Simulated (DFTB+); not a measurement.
**Run report: C5H6, geometry relaxation (part 1 of 2)**

System: C5H6, SMILES C=CC1=CC1.
Method: DFTB2, R-SCC (DFTB+ 25.1).

The geometry comes from this level: GFN2-xTB.

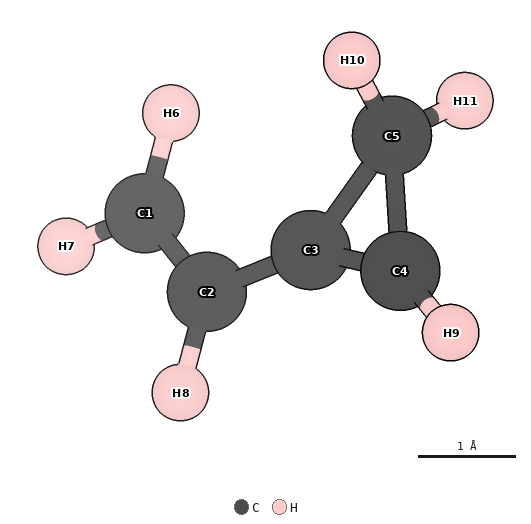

Fig. 1: The structure as given in the input (ball-and-stick view, seen at a tilt; atoms are numbered from 1 in the order of the input). Bond lengths as drawn: C–C 1.31 to 1.50 Å and C–H 1.06 to 1.09 Å.

The input (dftb_in.hsd):
```
Geometry = xyzFormat {
  <<< "input.xyz"
}

Driver = ConjugateGradient {
  MovedAtoms = 1:-1
  MaxForceComponent = 0.001
  MaxSteps = 100
  AppendGeometries = Yes
}

Hamiltonian = DFTB {
  SCC = Yes
  SlaterKosterFiles = Type2FileNames {
    Prefix = "slakos/"
    Separator = ""
    Suffix = ".spl"
    LowerCaseTypeName = Yes
  }
  MaxAngularMomentum {
    C = "p"
    H = "s"
  }
  Charge = 0
}

Analysis {
  PrintForces = Yes
}

Options {
  WriteResultsTag = Yes
}

ParserOptions {
  ParserVersion = 14
}
```

File input.xyz:
```
11

C      0.210860     0.658950    -1.840550
C     -0.673410     0.125610    -0.999070
C     -0.351890    -0.214170     0.340950
C     -0.665350    -0.689140     1.519420
C      0.749150    -0.220840     1.363770
H      1.223840     0.857580    -1.532020
H     -0.048230     0.911440    -2.854040
H     -1.691420    -0.074430    -1.311600
H     -1.362210    -1.115280     2.197640
H      1.059110     0.710380     1.827110
H      1.549540    -0.950100     1.288380
```

Hardware: 1 thread of Intel Xeon (Granite Rapids), 160 GiB of memory available, shared host.

Run as:
```bash
dftb+ > dftb.out
```

What the program printed:
```
|  DFTB+ development version (commit: a23bfb2)

Reading input file 'dftb_in.hsd'
Parser version: 14

--------------------------------------------------------------------------------
Reading SK-files:
./slakos/cc.spl
./slakos/ch.spl
./slakos/hh.spl
Done.
WARNING!
-> This driver is deprecated and will be removed in future versions.
Please use the GeometryOptimisation driver instead.
Path: dftbplusinput/Driver/ConjugateGradient
Line: 5-10 (File: dftb_in.hsd)

Processed input in HSD format written to 'dftb_pin.hsd'

Starting initialization...
--------------------------------------------------------------------------------
OpenMP threads:              1
Chosen random seed:          486160915
Current stacksize:           unlimited
Mode:                        Conjugate gradient relaxation
Self consistent charges:     Yes
SCC-tolerance:                 0.100000E-04
Max. scc iterations:                    100
Shell resolved Hubbard:      No
Spin polarisation:           No
Nr. of up electrons:            13.000000
Nr. of down electrons:          13.000000
Periodic boundaries:         No
Electronic solver:           Relatively robust
Mixer:                       Broyden mixer
Mixing parameter:                  0.200000
Nr. of chrg. vec. in memory:            100
Max. SCC-cycles:                        100
Nr. of moved atoms:                      11
Max. nr. of geometry steps:             100
Force tolerance:               0.100000E-02
Electronic temperature:              0.100000E-07 H      0.272114E-06 eV
Initial charges:             Set automatically (system chrg:   0.000E+00)
Included shells:             C:  s, p
                             H:  s
Extra options:
                             Mulliken analysis
Force type                   original

--------------------------------------------------------------------------------

***  Geometry step: 0

 iSCC Total electronic   Diff electronic      SCC error
    1   -0.11045399E+02    0.00000000E+00    0.24574824E+00
    2   -0.11047223E+02   -0.11045399E+02    0.18182441E+00
    3   -0.11048847E+02   -0.18231347E-02    0.25063779E-01
    4   -0.11048886E+02   -0.16243033E-02    0.39907077E-02
    5   -0.11048888E+02   -0.39455427E-04    0.12749073E-02
    6   -0.11048888E+02   -0.13105639E-05    0.29341306E-03
    7   -0.11048888E+02   -0.24112617E-06    0.27134883E-03
    8   -0.11048888E+02   -0.16535054E-07    0.24673212E-04
    9   -0.11048888E+02   -0.17592310E-08    0.11118955E-04
   10   -0.11048888E+02   -0.46084025E-10    0.89415922E-06

Total Energy:                      -10.7058735643 H         -291.3216 eV
Extrapolated to 0K:                -10.7058735643 H         -291.3216 eV
Total Mermin free energy:          -10.7058735643 H         -291.3216 eV
Force related energy:              -10.7058735643 H         -291.3216 eV

Maximal force component:             0.199298E-01
Averaged force norm:                 0.153867E-01

--------------------------------------------------------------------------------

***  Geometry step: 1

 iSCC Total electronic   Diff electronic      SCC error
    1   -0.10980134E+02    0.00000000E+00    0.13409731E+00
    2   -0.10980252E+02    0.68753936E-01    0.94198337E-01
    3   -0.10980341E+02   -0.11832673E-03    0.50359088E-02
    4   -0.10980345E+02   -0.89109746E-04    0.19856669E-02
    5   -0.10980346E+02   -0.40488983E-05    0.40772158E-03
    6   -0.10980346E+02   -0.59932822E-06    0.22827518E-03
    7   -0.10980346E+02   -0.12307417E-07    0.30110687E-04
    8   -0.10980346E+02   -0.15816592E-08    0.25372909E-05

Total Energy:                      -10.6975565069 H         -291.0953 eV
Extrapolated to 0K:                -10.6975565069 H         -291.0953 eV
Total Mermin free energy:          -10.6975565069 H         -291.0953 eV
Force related energy:              -10.6975565069 H         -291.0953 eV

Maximal force component:             0.101906E+00
Averaged force norm:                 0.453938E-01

--------------------------------------------------------------------------------

***  Geometry step: 2

 iSCC Total electronic   Diff electronic      SCC error
    1   -0.11027390E+02    0.00000000E+00    0.89848161E-01
    2   -0.11027434E+02   -0.47043635E-01    0.63441468E-01
    3   -0.11027470E+02   -0.44548514E-04    0.23472039E-02
    4   -0.11027472E+02   -0.36182473E-04    0.95757857E-03
    5   -0.11027472E+02   -0.14582958E-05    0.28582190E-03
    6   -0.11027472E+02   -0.15176995E-06    0.12570215E-03
    7   -0.11027472E+02   -0.84859266E-08    0.18310073E-04
    8   -0.11027472E+02   -0.47018922E-09    0.14982546E-05

Total Energy:                      -10.7078278416 H         -291.3748 eV
Extrapolated to 0K:                -10.7078278416 H         -291.3748 eV
Total Mermin free energy:          -10.7078278416 H         -291.3748 eV
Force related energy:              -10.7078278416 H         -291.3748 eV

Maximal force component:             0.167199E-01
Averaged force norm:                 0.897330E-02

--------------------------------------------------------------------------------

***  Geometry step: 3

 iSCC Total electronic   Diff electronic      SCC error
    1   -0.11014527E+02    0.00000000E+00    0.80452828E-02
    2   -0.11014530E+02    0.12944996E-01    0.43311220E-02
    3   -0.11014531E+02   -0.30192492E-05    0.19165966E-02
    4   -0.11014531E+02   -0.95286089E-06    0.22719962E-03
    5   -0.11014531E+02   -0.63318907E-07    0.51157503E-04
    6   -0.11014531E+02   -0.28908396E-08    0.33592222E-04
    7   -0.11014531E+02   -0.34919623E-10    0.99064698E-06

Total Energy:                      -10.7086328732 H         -291.3967 eV
Extrapolated to 0K:                -10.7086328732 H         -291.3967 eV
Total Mermin free energy:          -10.7086328732 H         -291.3967 eV
Force related energy:              -10.7086328732 H         -291.3967 eV

Maximal force component:             0.136869E-01
Averaged force norm:                 0.841843E-02

--------------------------------------------------------------------------------

***  Geometry step: 4

 iSCC Total electronic   Diff electronic      SCC error
    1   -0.11016345E+02    0.00000000E+00    0.11268161E-02
    2   -0.11016345E+02   -0.18142069E-02    0.60396038E-03
    3   -0.11016345E+02   -0.60420163E-07    0.27224564E-03
    4   -0.11016345E+02   -0.18880373E-07    0.33244239E-04
    5   -0.11016345E+02   -0.12703705E-08    0.78868894E-05

Total Energy:                      -10.7086569234 H         -291.3974 eV
Extrapolated to 0K:                -10.7086569234 H         -291.3974 eV
Total Mermin free energy:          -10.7086569234 H         -291.3974 eV
Force related energy:              -10.7086569234 H         -291.3974 eV

Maximal force component:             0.104563E-01
Averaged force norm:                 0.720180E-02

--------------------------------------------------------------------------------

***  Geometry step: 5

 iSCC Total electronic   Diff electronic      SCC error
    1   -0.10991317E+02    0.00000000E+00    0.92576936E-02
    2   -0.10991323E+02    0.25028246E-01    0.63682141E-02
    3   -0.10991327E+02   -0.62336753E-05    0.26412263E-02
    4   -0.10991328E+02   -0.38456359E-05    0.65725273E-03
    5   -0.10991328E+02   -0.29587920E-06    0.12107189E-03
    6   -0.10991328E+02   -0.15997967E-07    0.40960146E-04
    7   -0.10991328E+02   -0.97054809E-09    0.10484187E-04
    8   -0.10991328E+02   -0.14627943E-09    0.11332964E-05

Total Energy:                      -10.7080760174 H         -291.3816 eV
Extrapolated to 0K:                -10.7080760174 H         -291.3816 eV
Total Mermin free energy:          -10.7080760174 H         -291.3816 eV
Force related energy:              -10.7080760174 H         -291.3816 eV

Maximal force component:             0.297586E-01
Averaged force norm:                 0.151716E-01

--------------------------------------------------------------------------------

***  Geometry step: 6

 iSCC Total electronic   Diff electronic      SCC error
    1   -0.11007647E+02    0.00000000E+00    0.59131730E-02
    2   -0.11007649E+02   -0.16319247E-01    0.41641236E-02
    3   -0.11007651E+02   -0.25833098E-05    0.15740624E-02
    4   -0.11007651E+02   -0.16500975E-05    0.38149913E-03
    5   -0.11007651E+02   -0.12226475E-06    0.68409705E-04
    6   -0.11007651E+02   -0.52182916E-08    0.25892716E-04
    7   -0.11007651E+02   -0.30118841E-09    0.63150369E-05

Total Energy:                      -10.7088530264 H         -291.4027 eV
Extrapolated to 0K:                -10.7088530264 H         -291.4027 eV
Total Mermin free energy:          -10.7088530264 H         -291.4027 eV
Force related energy:              -10.7088530264 H         -291.4027 eV

Maximal force component:             0.396915E-02
Averaged force norm:                 0.233498E-02

--------------------------------------------------------------------------------

***  Geometry step: 7

 iSCC Total electronic   Diff electronic      SCC error
    1   -0.11005416E+02    0.00000000E+00    0.61724325E-02
    2   -0.11005417E+02    0.22350546E-02    0.31823064E-02
    3   -0.11005418E+02   -0.13820728E-05    0.43426006E-03
    4   -0.11005418E+02   -0.38645659E-06    0.14299523E-03
    5   -0.11005418E+02   -0.21231305E-07    0.17135129E-04
    6   -0.11005418E+02   -0.62922290E-09    0.90035292E-05

Total Energy:                      -10.7088880625 H         -291.4037 eV
Extrapolated to 0K:                -10.7088880625 H         -291.4037 eV
Total Mermin free energy:          -10.7088880625 H         -291.4037 eV
Force related energy:              -10.7088880625 H         -291.4037 eV

Maximal force component:             0.598363E-02
Averaged force norm:                 0.362557E-02

--------------------------------------------------------------------------------

***  Geometry step: 8

 iSCC Total electronic   Diff electronic      SCC error
    1   -0.11006193E+02    0.00000000E+00    0.21347112E-02
    2   -0.11006193E+02   -0.77489889E-03    0.10963391E-02
    3   -0.11006193E+02   -0.16697521E-06    0.15377237E-03
    4   -0.11006193E+02   -0.46227942E-07    0.47270707E-04
    5   -0.11006193E+02   -0.25414906E-08    0.55898549E-05

Total Energy:                      -10.7089019178 H         -291.4040 eV
Extrapolated to 0K:                -10.7089019178 H         -291.4040 eV
Total Mermin free energy:          -10.7089019178 H         -291.4040 eV
Force related energy:              -10.7089019178 H         -291.4040 eV

Maximal force component:             0.375568E-02
Averaged force norm:                 0.230240E-02

--------------------------------------------------------------------------------

***  Geometry step: 9

 iSCC Total electronic   Diff electronic      SCC error
    1   -0.11005948E+02    0.00000000E+00    0.23890791E-02
    2   -0.11005948E+02    0.24524742E-03    0.14665499E-02
    3   -0.11005948E+02   -0.17384899E-06    0.38452886E-03
    4   -0.11005948E+02   -0.97520946E-07    0.81428718E-04
    5   -0.11005948E+02   -0.89776737E-08    0.11571697E-04
    6   -0.11005948E+02   -0.24267344E-09    0.33672509E-05

Total Energy:                      -10.7089440263 H         -291.4052 eV
Extrapolated to 0K:                -10.7089440263 H         -291.4052 eV
Total Mermin free energy:          -10.7089440263 H         -291.4052 eV
Force related energy:              -10.7089440263 H         -291.4052 eV

Maximal force component:             0.155741E-02
Averaged force norm:                 0.120526E-02

--------------------------------------------------------------------------------

***  Geometry step: 10

 iSCC Total electronic   Diff electronic      SCC error
    1   -0.11005518E+02    0.00000000E+00    0.38857164E-02
    2   -0.11005518E+02    0.43028415E-03    0.23772356E-02
    3   -0.11005518E+02   -0.46446472E-06    0.62082869E-03
    4   -0.11005518E+02   -0.25854414E-06    0.12978600E-03
    5   -0.11005518E+02   -0.23870133E-07    0.18141233E-04
    6   -0.11005518E+02   -0.61034378E-09    0.75610502E-05

Total Energy:                      -10.7088430874 H         -291.4024 eV
Extrapolated to 0K:                -10.7088430874 H         -291.4024 eV
Total Mermin free energy:          -10.7088430874 H         -291.4024 eV
Force related energy:              -10.7088430874 H         -291.4024 eV

Maximal force component:             0.780514E-02
Averaged force norm:                 0.499019E-02

--------------------------------------------------------------------------------

***  Geometry step: 11

 iSCC Total electronic   Diff electronic      SCC error
    1   -0.11005940E+02    0.00000000E+00    0.37983559E-02
    2   -0.11005941E+02   -0.42168684E-03    0.23298786E-02
    3   -0.11005941E+02   -0.44112491E-06    0.61303385E-03
    4   -0.11005941E+02   -0.24605934E-06    0.12952396E-03
    5   -0.11005941E+02   -0.22811820E-07    0.18722789E-04
    6   -0.11005941E+02   -0.61353411E-09    0.76188056E-05

Total Energy:                      -10.7089440581 H         -291.4052 eV
Extrapolated to 0K:                -10.7089440581 H         -291.4052 eV
Total Mermin free energy:          -10.7089440581 H         -291.4052 eV
Force related energy:              -10.7089440581 H         -291.4052 eV

Maximal force component:             0.157690E-02
Averaged force norm:                 0.124307E-02

--------------------------------------------------------------------------------

***  Geometry step: 12

 iSCC Total electronic   Diff electronic      SCC error
    1   -0.11005090E+02    0.00000000E+00    0.27888142E-02
    2   -0.11005091E+02    0.85073453E-03    0.18891052E-02
    3   -0.11005091E+02   -0.47327896E-06    0.63846745E-03
    4   -0.11005091E+02   -0.15169277E-06    0.39683269E-04
    5   -0.11005091E+02   -0.10732089E-07    0.10122128E-04
    6   -0.11005091E+02   -0.23323743E-09    0.40656173E-05

Total Energy:                      -10.7089656368 H         -291.4058 eV
Extrapolated to 0K:                -10.7089656368 H         -291.4058 eV
Total Mermin free energy:          -10.7089656368 H         -291.4058 eV
Force related energy:              -10.7089656368 H         -291.4058 eV

Maximal force component:             0.225962E-02
Averaged force norm:                 0.151540E-02

--------------------------------------------------------------------------------

***  Geometry step: 13

 iSCC Total electronic   Diff electronic      SCC error
    1   -0.11005176E+02    0.00000000E+00    0.27654891E-03
    2   -0.11005176E+02   -0.85681071E-04    0.18763001E-03
    3   -0.11005176E+02   -0.46329856E-08    0.63228973E-04
    4   -0.11005176E+02   -0.14942163E-08    0.39038358E-05

Total Energy:                      -10.7089659024 H         -291.4058 eV
Extrapolated to 0K:                -10.7089659024 H         -291.4058 eV
Total Mermin free energy:          -10.7089659024 H         -291.4058 eV
Force related energy:              -10.7089659024 H         -291.4058 eV

Maximal force component:             0.201305E-02
Averaged force norm:                 0.135944E-02

--------------------------------------------------------------------------------

***  Geometry step: 14

 iSCC Total electronic   Diff electronic      SCC error
    1   -0.11007041E+02    0.00000000E+00    0.11678295E-02
    2   -0.11007041E+02   -0.18648475E-02    0.69555175E-03
    3   -0.11007041E+02   -0.40130519E-07    0.30285114E-03
    4   -0.11007041E+02   -0.15153848E-07    0.24936223E-04
    5   -0.11007041E+02   -0.18707755E-08    0.10088297E-04
    6   -0.11007041E+02   -0.58312466E-10    0.59300887E-06
```

Timing: the DFTB+ run behind this (11 atoms in its input) needed 0.1 s (wall time) on one thread of Intel Xeon 6975P-C (Granite Rapids). The machine was shared with other jobs, which can slow a run.
